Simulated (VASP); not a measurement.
# A VASP study of ZrGeSe (PBEsol): structure first, properties next, part 2 of 7

Wanted: the relaxed cell of ZrGeSe and its properties. The start is a cell from a database of measured crystal structures.

VASP 6.6.1, plane waves and PAW; the level of theory is named at each step.

Still holding for the runs below: The k-mesh is coarse for a metal.

So far. Step 2 (Relaxing cell and atoms (PBEsol)): It ends with a largest force of 0.009 eV/Å and a pressure of -0.01 GPa. The volume lies -0.1 % from that of the database's start, which holds the thermal and zero-point expansion of its experiment.

The database entry behind the starting cell differs from later determinations by our own check (about 0.4 % short), so it need not match the best structure at ambient conditions.

**3. Density, ELF and potential (PBEsol)**

Level of this step: PBEsol; plane waves and PAW (Zr_sv, Ge_d, Se) (VASP).

The relaxed cell gets a fresh self-consistent run, on a basis set for its own volume, to fix the density and to check the remaining stress.

Input file INCAR:

```
SYSTEM = ZrGeSe
PREC = Accurate
ENCUT = 410
EDIFF = 1E-06
NELM = 100
ISMEAR = 0
SIGMA = 0.05
LREAL = .FALSE.
ALGO = Normal
GGA = PS
NBANDS = 39
LASPH = .TRUE.
LORBIT = 11
LWAVE = .FALSE.
LCHARG = .TRUE.
ISIF = 2
LELF = .TRUE.
LVHAR = .TRUE.
```

Input file POSCAR:

```
ZrGeSe
1.0
    3.6835669143      0.0000000000      0.0000000000
    0.0000000000      3.6835669143      0.0000000000
    0.0000000000      0.0000000000      8.2639322553
Zr Ge Se
2 2 2
Direct
    0.0000000000      0.5000000000      0.2646658401
    0.5000000000      0.0000000000      0.7353341599
    0.0000000000      0.0000000000      0.0000000000
    0.5000000000      0.5000000000      0.0000000000
    0.0000000000      0.5000000000      0.6187262253
    0.5000000000      0.0000000000      0.3812737747
```

Input file KPOINTS:

```
Automatic mesh
0
Gamma
5 5 3
0 0 0
```

Potentials, in the order of the species: Zr_sv, Ge_d and Se (PBE family, release 64).

Started as:

```
> mpirun -np 4 vasp_std
```

The program printed:

```text
[banner, memory and clock lines left out]
running    4 mpi-ranks, on    1 nodes
 distrk:  each k-point on    4 cores,    1 groups
 distr:  one band on    1 cores,    4 groups

 POSCAR found type information on POSCAR ZrGeSe
 POSCAR found :  3 types and       6 ions
 [... a notice as in an earlier step ...]

 LDA part: xc-table for (Slater+PW92), standard interpolation
|                                                                             |
|           W    W    AA    RRRRR   N    N  II  N    N   GGGG   !!!           |
|           W    W   A  A   R    R  NN   N  II  NN   N  G    G  !!!           |
|           W    W  A    A  R    R  N N  N  II  N N  N  G       !!!           |
|           W WW W  AAAAAA  RRRRR   N  N N  II  N  N N  G  GGG   !            |
|           WW  WW  A    A  R   R   N   NN  II  N   NN  G    G                |
|           W    W  A    A  R    R  N    N  II  N    N   GGGG   !!!           |
|                                                                             |
|     The number of bands has been changed from the values supplied in        |
|     The orbitals not found in the WAVECAR file will be initialized with     |
|     random numbers, which is usually adequate. For correlated               |
|     calculations, however, you should redo the groundstate calculation.     |
|     I found NBANDS = 39. Now, NBANDS = 40.                                  |
|                                                                             |

 POSCAR, INCAR and KPOINTS ok, starting setup
 FFT: planning ... GRIDC
 FFT: planning ... GRID_SOFT
 FFT: planning ... GRID
 WAVECAR not read
 entering main loop
       N       E                     dE             d eps       ncg     rms          rms(c)
DAV:   1     0.680997931444E+03    0.68100E+03   -0.26520E+04  1208   0.286E+03
DAV:   2     0.746544695729E+02   -0.60634E+03   -0.58080E+03  1016   0.838E+02
DAV:   3    -0.357713783165E+02   -0.11043E+03   -0.10627E+03  1264   0.195E+02
DAV:   4    -0.444515248652E+02   -0.86801E+01   -0.86002E+01  1392   0.562E+01
DAV:   5    -0.450482404678E+02   -0.59672E+00   -0.59609E+00  1488   0.124E+01    0.199E+01
DAV:   6    -0.425367131754E+02    0.25115E+01   -0.74739E+00  1576   0.290E+01    0.770E+00
DAV:   7    -0.425210978914E+02    0.15615E-01   -0.10187E+00  1344   0.666E+00    0.327E+00
DAV:   8    -0.425074758866E+02    0.13622E-01   -0.86937E-02  1448   0.210E+00    0.381E-01
DAV:   9    -0.425064730691E+02    0.10028E-02   -0.10700E-02  1488   0.964E-01    0.188E-01
DAV:  10    -0.425064401107E+02    0.32958E-04   -0.10690E-03  1256   0.258E-01    0.470E-02
DAV:  11    -0.425064332816E+02    0.68292E-05   -0.14242E-04  1504   0.110E-01    0.135E-02
DAV:  12    -0.425064342917E+02   -0.10101E-05   -0.10971E-05  1408   0.259E-02    0.719E-03
DAV:  13    -0.425064332743E+02    0.10174E-05   -0.13782E-06   776   0.101E-02    0.174E-03
DAV:  14    -0.425064333487E+02   -0.74393E-07   -0.39520E-07   752   0.508E-03
   1 F= -.42506433E+02 E0= -.42504922E+02  d E =-.302211E-02
```

The job ended after 6.2 s (4 MPI ranks of Intel Xeon 6975P-C (Granite Rapids), shared host; peak memory 0.53 GiB).

OUTCAR, selected parts (step 3):

```text
  LATTYP: Found a simple tetragonal cell.
 ALAT       =     3.6835669143
 C/A-ratio  =     2.2434592469

 Found     12 irreducible k-points:

   k-points           NKPTS =     12   k-points in BZ     NKDIM =     12   number of bands    NBANDS=     40

   dimension x,y,z NGX =    24 NGY =   24 NGZ =   56
   dimension x,y,z NGXF=    48 NGYF=   48 NGZF=  112

   ENCUT  =  410.0 eV  30.13 Ry    5.49 a.u.   6.08  6.08 13.64*2*pi/ulx,y,z

   NELECT =      64.0000    total number of electrons

 E-fermi :   8.7886

 k-point     1 :       0.0000    0.0000    0.0000
  band No.  band energies     occupation
    ...
     29       6.4444      2.00000
     30       6.9698      2.00000
     31       6.9698      2.00000
     32       7.8242      2.00000
     33       8.3548      2.00000
     34       8.8881      0.00488
     35       9.7983      0.00000
     36       9.9440      0.00000
     37       9.9795      0.00000
     38       9.9795      0.00000
    ...

 k-point     2 :       0.2000    0.0000    0.0000
  band No.  band energies     occupation
    ...
     28       6.2258      2.00000
     29       6.2998      2.00000
     30       7.0282      2.00000
     31       7.2961      2.00000
     32       7.8239      2.00000
     33       9.2174      0.00000
     34       9.3503      0.00000
     35       9.3548      0.00000
     36       9.9840      0.00000
     37      10.1709      0.00000
    ...

  Total        0.0137508      0.0137508      0.0026238      0.0000000     -0.0000000      0.0000000
  in kB        0.1964778      0.1964778      0.0374902      0.0000000     -0.0000000      0.0000000
  external PRESSURE =       0.1434820 kB  Pullay stress =       0.0000000 kB

  energy-cutoff  :      410.00
  volume of cell :      112.13
      direct lattice vectors                 reciprocal lattice vectors
     3.683566914  0.000000000  0.000000000     0.271475997  0.000000000  0.000000000
     0.000000000  3.683566914  0.000000000     0.000000000  0.271475997  0.000000000
     0.000000000  0.000000000  8.263932255     0.000000000  0.000000000  0.121007768

 POSITION                                       TOTAL-FORCE (eV/Angst)
 -----------------------------------------------------------------------------------
      0.00000      1.84178      2.18718         0.000000     -0.000000     -0.001200
      1.84178      0.00000      6.07675        -0.000000      0.000000      0.001200
      0.00000      0.00000      0.00000         0.000000      0.000000      0.000000
      1.84178      1.84178      0.00000         0.000000     -0.000000      0.000000
      0.00000      1.84178      5.11311         0.000000      0.000000      0.008640
      1.84178      0.00000      3.15082         0.000000     -0.000000     -0.008640
 -----------------------------------------------------------------------------------
    total drift:                                0.000000     -0.000000      0.000000

  FREE ENERGIE OF THE ION-ELECTRON SYSTEM (eV)
  ---------------------------------------------------
  free  energy   TOTEN  =       -42.5064333487 eV

  energy  without entropy=      -42.5034112342  energy(sigma->0) =      -42.50492229

[... 4 parts as in an earlier step ...]

[... 6 further parts left out ...]
```

This step gave:

```
SCF cycles              : 14
bands                   : 40
energy at zero smearing : -42.50 eV
pressure                : 0.01435 GPa
```

Valence electrons inside each PAW sphere by angular momentum. Sphere charges, by row:

```csv
atom,s (e),p (e),d (e),tot (e)
Zr1,2.146,5.978,1.642,9.766
Zr2,2.146,5.978,1.642,9.766
Ge3,1.14,1.274,10.04,12.46
Ge4,1.14,1.274,10.04,12.46
Se5,1.448,2.412,0.046,3.906
Se6,1.448,2.412,0.046,3.906
```

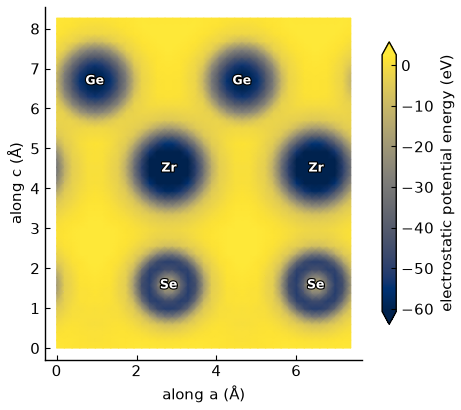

Electrostatic potential energy in the ac plane at fractional y = 0.000, with atoms of Zr and Ge and Se within 0.2 Å of it. With pseudopotentials it is smooth inside the atoms' cores, unlike the true potential. The map starts off the cell's origin, so that atoms lie inside it.

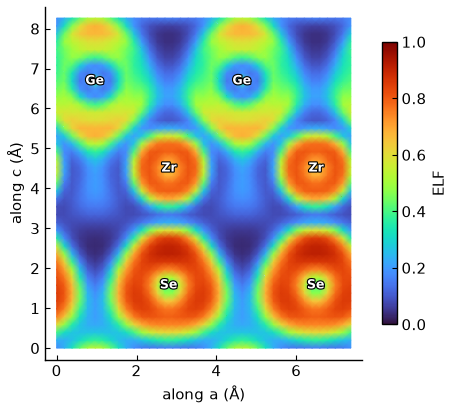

ELF in the ac plane at fractional y = 0.000, with atoms of Zr and Ge and Se within 0.2 Å of it. It is the smooth field of the valence electrons, not physical close to the nuclei. The map starts off the cell's origin, so that atoms lie inside it.

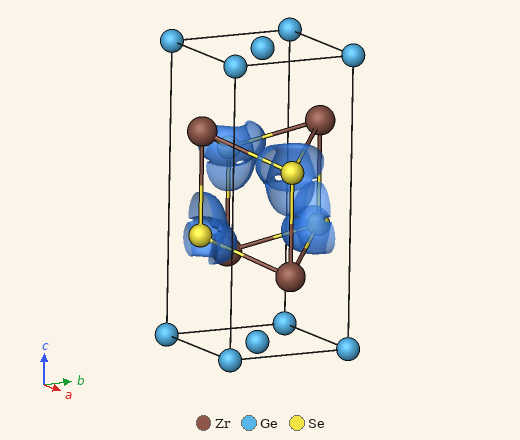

Surface of ELF = 0.83.

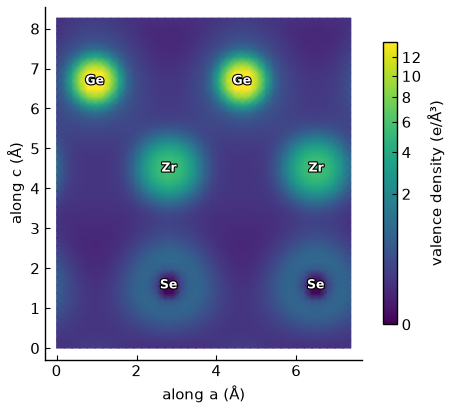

Valence density in the ac plane at fractional y = 0.000, with atoms of Zr and Ge and Se within 0.2 Å of it. It is the smooth field of the valence electrons, not physical close to the nuclei. The map starts off the cell's origin, so that atoms lie inside it. The colour scale is stretched toward low values.

In this run the pressure is 0.01 GPa, small enough to go on.

**4. Band structure (PBEsol)**

The mesh alone shows little of the dispersion and can miss band extrema, so KPOINTS_OPT adds a path through the symmetry points after the self-consistent cycle.

Input file INCAR:

```
SYSTEM = ZrGeSe
PREC = Accurate
ENCUT = 410
EDIFF = 1E-06
NELM = 100
ISMEAR = 0
SIGMA = 0.05
LREAL = .FALSE.
ALGO = Normal
GGA = PS
NBANDS = 49
LASPH = .TRUE.
LORBIT = 11
LWAVE = .FALSE.
LCHARG = .FALSE.
KPAR = 4
```

POSCAR is that of step 3.

KPOINTS is that of step 3.

Input file KPOINTS_OPT:

```
Line mode
16
Line-mode
Reciprocal
  0.00000000   0.00000000   0.00000000 GAMMA
  0.00000000   0.50000000   0.00000000 X

  0.00000000   0.50000000   0.00000000 X
  0.50000000   0.50000000   0.00000000 M

  0.50000000   0.50000000   0.00000000 M
  0.00000000   0.00000000   0.00000000 GAMMA

  0.00000000   0.00000000   0.00000000 GAMMA
  0.00000000   0.00000000   0.50000000 Z

  0.00000000   0.00000000   0.50000000 Z
  0.00000000   0.50000000   0.50000000 R

  0.00000000   0.50000000   0.50000000 R
  0.50000000   0.50000000   0.50000000 A

  0.50000000   0.50000000   0.50000000 A
  0.00000000   0.00000000   0.50000000 Z

  0.00000000   0.50000000   0.00000000 X
  0.00000000   0.50000000   0.50000000 R

  0.50000000   0.50000000   0.00000000 M
  0.50000000   0.50000000   0.50000000 A
```

Started as:

```
> mpirun -np 4 vasp_std
```

The program printed:

```text
[banner, memory and clock lines left out]
running    4 mpi-ranks, on    1 nodes
 distrk:  each k-point on    1 cores,    4 groups
 distr:  one band on    1 cores,    1 groups

 POSCAR found type information on POSCAR ZrGeSe
 POSCAR found :  3 types and       6 ions
 [... a notice as in an earlier step ...]

 LDA part: xc-table for (Slater+PW92), standard interpolation
 POSCAR, INCAR and KPOINTS ok, starting setup
 FFT: planning ... GRIDC
 FFT: planning ... GRID_SOFT
 FFT: planning ... GRID
 WAVECAR not read
 entering main loop
       N       E                     dE             d eps       ncg     rms          rms(c)
DAV:   1     0.647127140678E+03    0.64713E+03   -0.25404E+04  1622   0.231E+03
DAV:   2     0.692425987216E+02   -0.57788E+03   -0.53693E+03  1232   0.712E+02
DAV:   3    -0.364652423680E+02   -0.10571E+03   -0.10224E+03  1458   0.164E+02
DAV:   4    -0.446949103186E+02   -0.82297E+01   -0.81088E+01  1783   0.469E+01
DAV:   5    -0.450525830511E+02   -0.35767E+00   -0.35714E+00  1656   0.862E+00    0.198E+01
DAV:   6    -0.425710537695E+02    0.24815E+01   -0.29638E+00  1941   0.235E+01    0.792E+00
DAV:   7    -0.425226910456E+02    0.48363E-01   -0.66134E-01  1560   0.528E+00    0.320E+00
DAV:   8    -0.425072458617E+02    0.15445E-01   -0.47984E-02  1744   0.139E+00    0.397E-01
DAV:   9    -0.425064461179E+02    0.79974E-03   -0.56695E-03  1760   0.683E-01    0.159E-01
DAV:  10    -0.425064381069E+02    0.80111E-05   -0.66311E-04  1424   0.179E-01    0.437E-02
DAV:  11    -0.425064338111E+02    0.42958E-05   -0.83609E-05  1728   0.746E-02    0.125E-02
DAV:  12    -0.425064341575E+02   -0.34641E-06   -0.58471E-06  1560   0.198E-02
   1 F= -.42506434E+02 E0= -.42504922E+02  d E =-.302406E-02
 Start KPOINTS_OPT (optional k-point list driver)
k-point batch [1-12\144]
       N       E                     dE             ncg
DAV:   1     0.700468306691E+03   -0.52936E+04     1603
DAV:   2    -0.610422832449E+04   -0.68047E+04     1248
DAV:   3    -0.727176608801E+04   -0.11675E+04     1363
DAV:   4    -0.738692522391E+04   -0.11516E+03     1951
DAV:   5    -0.738970069373E+04   -0.27755E+01     1568
DAV:   6    -0.738976549934E+04   -0.64806E-01     1736
DAV:   7    -0.738976657676E+04   -0.10774E-02     1592
DAV:   8    -0.738976662629E+04   -0.49531E-04     1744
DAV:   9    -0.738976662691E+04   -0.61969E-06     1024
[...]
k-point batch [133-144\144]
       N       E                     dE             ncg
DAV:   1     0.534636383991E+03   -0.25731E+05     1607
DAV:   2    -0.639923094006E+04   -0.69339E+04     1296
DAV:   3    -0.755488029750E+04   -0.11556E+04     1407
DAV:   4    -0.764420413988E+04   -0.89324E+02     1772
DAV:   5    -0.764698183466E+04   -0.27777E+01     1600
DAV:   6    -0.764702101619E+04   -0.39182E-01     1549
DAV:   7    -0.764702253062E+04   -0.15144E-02     1688
DAV:   8    -0.764702254885E+04   -0.18234E-04     1588
DAV:   9    -0.764702254920E+04   -0.35412E-06     1032
```

Run time: 33 s. Hardware: 4 MPI ranks; peak memory 0.88 GiB; 2.2 min of CPU time.

From OUTCAR (step 4):

```text
 Found     12 irreducible k-points:

   k-points           NKPTS =     12   k-points in BZ     NKDIM =     12   number of bands    NBANDS=     49

   NELECT =      64.0000    total number of electrons

 E-fermi :   8.7888

 k-point     1 :       0.0000    0.0000    0.0000
  band No.  band energies     occupation
    ...
     29       6.4445      2.00000
     30       6.9698      2.00000
     31       6.9698      2.00000
     32       7.8241      2.00000
     33       8.3548      2.00000
     34       8.8883      0.00490
     35       9.7987      0.00000
     36       9.9443      0.00000
     37       9.9797      0.00000
     38       9.9797      0.00000
    ...

 k-point     2 :       0.2000    0.0000    0.0000
  band No.  band energies     occupation
    ...
     28       6.2258      2.00000
     29       6.2998      2.00000
     30       7.0282      2.00000
     31       7.2962      2.00000
     32       7.8238      2.00000
     33       9.2175      0.00000
     34       9.3505      0.00000
     35       9.3550      0.00000
     36       9.9841      0.00000
     37      10.1711      0.00000
    ...

  Total        0.0481467      0.0481467      0.0356862      0.0000000      0.0000000     -0.0000000
  in kB        0.6879437      0.6879437      0.5099027      0.0000000      0.0000000     -0.0000000
  external PRESSURE =       0.6285967 kB  Pullay stress =       0.0000000 kB

 POSITION                                       TOTAL-FORCE (eV/Angst)
 -----------------------------------------------------------------------------------
      0.00000      1.84178      2.18718        -0.000000     -0.000000     -0.001932
      1.84178      0.00000      6.07675         0.000000      0.000000      0.001932
      0.00000      0.00000      0.00000         0.000000     -0.000000      0.000000
      1.84178      1.84178      0.00000         0.000000      0.000000      0.000000
      0.00000      1.84178      5.11311         0.000000      0.000000      0.008663
      1.84178      0.00000      3.15082        -0.000000      0.000000     -0.008663
 -----------------------------------------------------------------------------------
    total drift:                                0.000000     -0.000000      0.000000

  FREE ENERGIE OF THE ION-ELECTRON SYSTEM (eV)
  ---------------------------------------------------
  free  energy   TOTEN  =       -42.5064341575 eV

  energy  without entropy=      -42.5034100967  energy(sigma->0) =      -42.50492213

 total charge
# of ion       s       p       d       tot
------------------------------------------
    1        2.146   5.978   1.642   9.766
    2        2.146   5.978   1.642   9.766
    3        1.140   1.274  10.044  12.459
    4        1.140   1.274  10.044  12.459
    5        1.448   2.412   0.046   3.906
    6        1.448   2.412   0.046   3.906
--------------------------------------------------
tot          9.468  19.328  23.463  52.259

[... 8 parts as in an earlier step ...]

[... 5 further parts left out ...]
```

Spin-orbit coupling is off here; it would split degenerate levels.

Numbers from this step:

| Item | Value |
| --- | --- |
| SCF cycles | 12 |
| bands | 49 |
| pressure | 0.06286 GPa |

The electronic bands at the labelled points (eV, zero at the Fermi level; # counts the bands kept):

| point | #9 | #10 | #11 | #12 | #13 | #14 | #15 | #16 |
| --- | --- | --- | --- | --- | --- | --- | --- | --- |
| Γ | -2.34 | -1.82 | -1.82 | -0.96 | -0.43 | 0.10 | 1.01 | 1.16 |
| X | -1.98 | -1.98 | -0.69 | -0.69 | 0.50 | 0.50 | 1.72 | 1.72 |
| M | -3.72 | -3.72 | -2.36 | -2.36 | 2.63 | 2.63 | 2.63 | 2.63 |
| Γ | -2.34 | -1.82 | -1.82 | -0.96 | -0.43 | 0.10 | 1.01 | 1.16 |
| Z | -2.89 | -2.57 | -1.75 | -1.75 | -0.01 | 0.63 | 1.04 | 1.12 |
| R | -1.90 | -1.90 | -0.42 | -0.42 | 0.69 | 0.69 | 1.66 | 1.66 |
| A | -3.60 | -3.60 | -2.35 | -2.35 | 1.21 | 1.21 | 2.63 | 2.63 |
| Z | -2.89 | -2.57 | -1.75 | -1.75 | -0.01 | 0.63 | 1.04 | 1.12 |
| jump to X | -1.98 | -1.98 | -0.69 | -0.69 | 0.50 | 0.50 | 1.72 | 1.72 |
| R | -1.90 | -1.90 | -0.42 | -0.42 | 0.69 | 0.69 | 1.66 | 1.66 |
| jump to M | -3.72 | -3.72 | -2.36 | -2.36 | 2.63 | 2.63 | 2.63 | 2.63 |
| A | -3.60 | -3.60 | -2.35 | -2.35 | 1.21 | 1.21 | 2.63 | 2.63 |

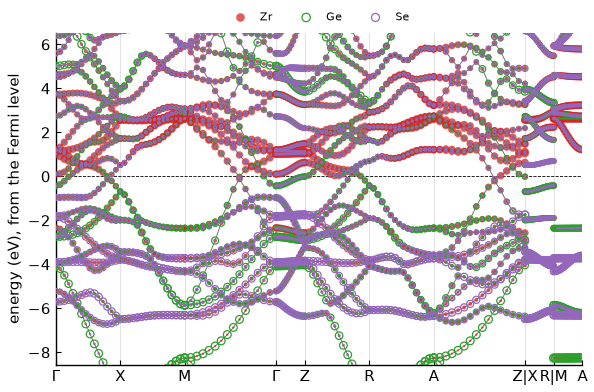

Electronic bands along the path; dots are coloured as in the legend, and their area grows with the weight.

There is no gap at this level.

(Part 2 of 7 ends here.)

[Lines on the potential files, build, host, timing and source positions are cut from VASP's logs without a mark.]

[Logs are printed without paths, hosts, clocks, repeated set-up lines and the standing remarks that a program may print on its own settings, such as how far it seeks lower states.]

[Hosts, paths, dates, database ids (printed as entryN), source tags and the programs' standing remarks are cut or masked in the printed files.]

[A measured line is paired with the nearest computed mode of its activity, which favours agreement.]

[In band tables of VASP the shares of atoms and orbitals are scaled to a sum of 1 inside the atoms' spheres.]
